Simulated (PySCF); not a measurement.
# C₃H₅BO: runs on many settings, part 2 of 2

PySCF 2.14.0. Atoms count from 0. Earlier steps stand in the parts before.

## (6) J couplings: CAM-B3LYP/pcJ-1

What the job is given:

```
{"job": {"kind": "j", "xc": "CAM-B3LYP", "basis": "pcJ-1"}, "charge": 0, "multiplicity": 1}
C      2.230342    -0.670638     0.316564
C      1.377293     0.174917     0.241753
B      0.266847     1.219073     0.138948
O     -1.007640     0.916315    -0.096618
C     -1.487096    -0.394030    -0.281607
H      2.991455    -1.394028     0.386584
H      0.500209     2.362139     0.267858
H     -1.264711    -1.018172     0.587942
H     -1.029939    -0.853392    -1.162108
H     -2.567878    -0.337530    -0.421843
```

Method: CAM-B3LYP/pcJ-1 indirect spin-spin coupling, non-relativistic, gas phase.

Standard output:

```text
coarse grid: 8536 points
cycle   1  E = -217.1483970930  dE =  6.098e-01  |g| = 6.195e-01  |ddm| = 2.619e+00
cycle   2  E = -217.1123492895  dE =  3.605e-02  |g| = 8.046e-01  |ddm| = 7.792e-01
cycle   3  E = -217.2205923182  dE = -1.082e-01  |g| = 7.944e-02  |ddm| = 4.398e-01
cycle   4  E = -217.2217724742  dE = -1.180e-03  |g| = 2.772e-02  |ddm| = 6.020e-02
cycle   5  E = -217.2219388251  dE = -1.664e-04  |g| = 1.079e-02  |ddm| = 3.048e-02
cycle   6  E = -217.2219632342  dE = -2.441e-05  |g| = 4.335e-03  |ddm| = 8.204e-03
cycle   7  E = -217.2219676022  dE = -4.368e-06  |g| = 3.837e-04  |ddm| = 3.020e-03
final grid: 82904 points
cycle   8  E = -217.2726023352  dE = -1.062e-04  |g| = 3.511e-03  |ddm| = 1.146e-02
cycle   9  E = -217.2726029345  dE = -5.993e-07  |g| = 2.674e-03  |ddm| = 3.449e-03
cycle  10  E = -217.2726042892  dE = -1.355e-06  |g| = 6.487e-04  |ddm| = 1.637e-03
cycle  11  E = -217.2726043410  dE = -5.179e-08  |g| = 3.353e-04  |ddm| = 4.183e-04
cycle  12  E = -217.2726043608  dE = -1.977e-08  |g| = 3.049e-05  |ddm| = 1.778e-04
cycle  13  E = -217.2726043610  dE = -1.597e-10  |g| = 2.734e-05  |ddm| = 3.941e-05
converged SCF energy = -217.2726043610

Indirect spin-spin couplings (Hz)
  i      j    bonds     total        FC       PSO       DSO        SD
  0 C    1 C    1    160.026   153.278     6.687     0.062         -
  0 C    2 B    2     19.718    18.056     1.314    -0.153     0.501
  0 C    3 O    3     -0.528    -0.813     0.240     0.044         -
  0 C    5 H    1    250.229   251.978    -2.103     0.354         -
  0 C    6 H    3      4.385     3.792     0.981    -0.388         -
  0 C    9 H    5      0.152     0.148     0.309    -0.306         -
  1 C    2 B    1     95.712    96.614    -1.528     0.268     0.359
  1 C    3 O    2      2.314     2.261     0.048     0.005         -
  1 C    4 C    3      5.957     5.951    -0.017     0.023         -
  1 C    5 H    2     46.816    41.945     6.125    -1.254         -
  1 C    6 H    2     17.882    18.048    -0.073    -0.093         -
  1 C    7 H    4     -0.387    -0.484    -0.104     0.202         -
  1 C    8 H    4     -0.422    -0.511    -0.085     0.174         -
  1 C    9 H    4     -0.250    -0.252     0.330    -0.328         -
  2 B    3 O    1     -7.526   -14.404     7.418    -0.110    -0.430
  2 B    4 C    2     -1.984    -1.735    -0.102    -0.140    -0.006
  2 B    5 H    3      3.475     3.365     0.602    -0.558     0.066
  2 B    6 H    1    153.564   153.387    -1.276     0.973     0.481
  2 B    7 H    3      1.741     1.980     0.011    -0.237    -0.012
  2 B    8 H    3      1.456     1.686     0.042    -0.262    -0.010
  2 B    9 H    3      8.538     8.572     0.831    -0.883     0.018
  3 O    4 C    1     16.797    18.566    -1.672    -0.098         -
  3 O    5 H    4      1.082     0.865     0.044     0.173         -
  3 O    6 H    2    -22.051   -23.037     0.884     0.102         -
  3 O    7 H    2     -1.439    -0.819    -0.790     0.170         -
  3 O    8 H    2     -1.597    -0.970    -0.794     0.168         -
  3 O    9 H    2    -10.603   -10.153    -0.572     0.122         -
  4 C    6 H    3      8.957     9.026     0.486    -0.555         -
  4 C    7 H    1    143.982   143.031     0.230     0.721         -
  4 C    8 H    1    143.982   143.027     0.236     0.719         -
  4 C    9 H    1    150.067   149.172     0.220     0.675         -
  5 H    6 H    4     -1.303    -1.277     1.374    -1.400         -
  5 H    7 H    6     -0.268    -0.161     0.293    -0.401         -
  5 H    8 H    6     -0.271    -0.165     0.324    -0.431         -
  6 H    7 H    4     -1.314    -1.167     1.464    -1.611         -
  6 H    8 H    4     -1.356    -1.211     1.461    -1.606         -
  6 H    9 H    4     -0.498    -0.387     1.653    -1.764         -
  7 H    8 H    2    -13.435   -13.432     2.504    -2.507         -
  7 H    9 H    2    -11.731   -11.689     2.692    -2.734         -
  8 H    9 H    2    -11.871   -11.830     2.695    -2.736         -
```

It took 22 s on 1 thread, shared host.

Couplings of 1 Hz or more, nine at most for each number of bonds, with means over like pairs (isotopes 11B, 13C, 1H, 17O):

```
 pair  bonds  J (Hz)  Fermi contact (Hz)  dihedral (°)
C0–H5      1   250.2               252.0             –
C0–C1      1   160.0               153.3             –
B2–H6      1   153.6               153.4             –
C4–H7      1   146.0               145.1             –
C1–B2      1    95.7                96.6             –
O3–C4      1    16.8                18.6             –
B2–O3      1    -7.5               -14.4             –
C1–H5      2    46.8                41.9             –
O3–H6      2   -22.1               -23.0             –
C0–B2      2    19.7                18.1             –
C1–H6      2    17.9                18.0             –
H7–H8      2   -12.3               -12.3             –
O3–H7      2    -4.5                -4.0             –
C1–O3      2     2.3                 2.3             –
B2–C4      2    -2.0                -1.7             –
C4–H6      3     9.0                 9.0           180
C1–C4      3     6.0                 6.0             0
C0–H6      3     4.4                 3.8             –
B2–H7      3     3.9                 4.1             –
B2–H5      3     3.5                 3.4             –
H5–H6      4    -1.3                -1.3             –
O3–H5      4     1.1                 0.9             –
H6–H7      4    -1.1                -0.9             –
```

The spin-dipole term was solved for some atoms only; pairs without it lack that part.

The response was solved for the nuclei of B, C, H alone, so couplings that need other nuclei can be missing.

Quadrupole couplings from the field gradients of the same density:

```
atom  isotope  eQq/h (MHz)     η
  O3      17O       -8.818  0.33
  B2      11B        3.829  0.40
```

Shifts (X3LYP/6-31G*, unscaled) and these couplings together give the proton spectrum at 400 MHz below. Couplings to quadrupolar nuclei are left out.

1H NMR δ 4.72 (br, 1H), 4.14 (s, 3H), 2.47 (s, 1H).

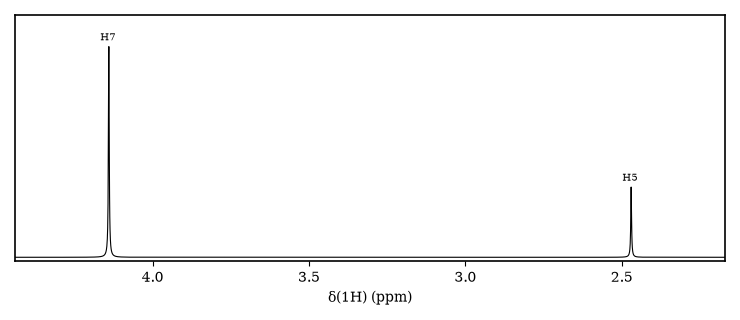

Simulated proton spectrum at 400 MHz, by exact diagonalisation of each spin system; lines 1.2 Hz wide, exchangeable protons uncoupled, protons on B, Al or Ga left out.

## (7) Run by run: electronic excitations

Excitations and ground-state properties, with basis size and wall time:

```
            run  lowest singlet (eV)  brightest (eV)      f  gap (eV)  α (Å³)  μ (D)  functions  time
 revPBE/IGLO-II                 4.95            8.33  0.348      4.88    7.08   2.13        140  16 s
X3LYP/def2-SVPD                 5.06            8.19  0.194      6.72    7.80   2.07        143  52 s
```

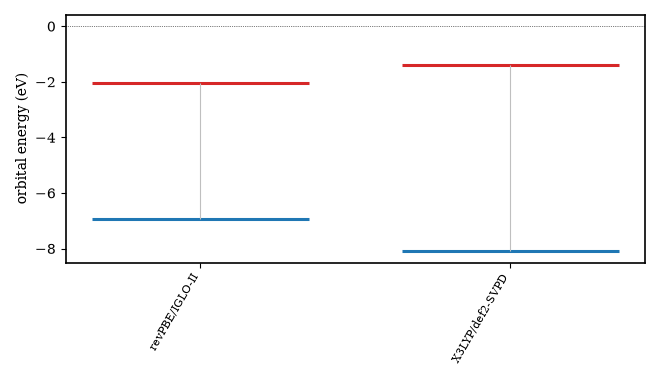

HOMO (blue) and LUMO (red) run by run.

## (8) Side by side: NMR shifts

Isotropic shieldings (ppm) of some atoms, chosen among heavy atoms and hydrogens apart, with basis size and wall time:

```
                                 run     C0     C1     C4     H6     H5    B2     O3  functions   time
                        X3LYP/6-31G*  100.0  114.0  138.1  27.78  30.02  79.1  170.6         80  6.3 s
PBE0/ANO-RCC-VDZP in dichloromethane   87.1  106.3  135.0  27.01  27.76  71.6  161.3         95   34 s
```

## (9) Outcome

What follows sums up all 2 parts.

| quantity | value |
| --- | --- |
| lowest singlet (revPBE/IGLO-II) | 4.95 eV (251 nm), f = 0.001 |
| brightest single state of those computed | state 11, 8.33 eV, f = 0.348 |
| lowest triplet | 4.45 eV |
| 13C shifts against TMS (X3LYP/6-31G*) | 92.2, 78.2, 54.1 ppm |
| 1H shifts against TMS (X3LYP/6-31G*, means over atoms taken as alike) | 4.72, 4.14, 2.47 ppm |
| 17O shifts against H2O (X3LYP/6-31G*) | 152.9 ppm |
| shieldings of B (X3LYP/6-31G*) | B2 79.1 ppm |
| largest coupling of the table (CAM-B3LYP/pcJ-1) | 1J(C,H) C0–H5, 250.2 Hz |
| range of the lowest singlet | 4.95 to 5.06 eV |
| range of the shielding of C0 | 87.1 to 100.0 ppm |

In words: Single values in the summary come from the first run of each kind that ended normally (revPBE/IGLO-II; X3LYP/6-31G*; CAM-B3LYP/pcJ-1), which need not be the best level. The first singlet state (HOMO→LUMO 1.00) lies at 4.95 eV and is dark; of the 12 states computed, the strongest absorption comes from state 11 at 8.33 eV. The lowest triplet lies 0.50 eV below the lowest singlet. States above −ε(HOMO) lie where TDDFT describes them poorly and they hang on the basis; the brightest is among them. The basis of revPBE/IGLO-II has no diffuse functions, so Rydberg states are missing and the high states are unreliable. At X3LYP/6-31G*: The largest span, 404 ppm, is at O3, where the paramagnetic term is -215 ppm. Of the pairs tabulated at CAM-B3LYP/pcJ-1, C0–H5 couples most strongly (250.2 Hz; Fermi contact 252.0 Hz). Couplings across rotatable bonds belong to this one conformer; where others are populated, the observed values are averages. The lowest singlet runs from 4.95 eV (revPBE/IGLO-II) to 5.06 eV (X3LYP/def2-SVPD), while the orbital gap spans 4.88 to 6.72 eV. The lowest state need not be the same one in every run. The runs solved for a few states only, so the brightest column depends on that window. Across the 2 runs the shielding of C0 moves most, between 87.1 (PBE0/ANO-RCC-VDZP in dichloromethane) and 100.0 ppm (X3LYP/6-31G*).
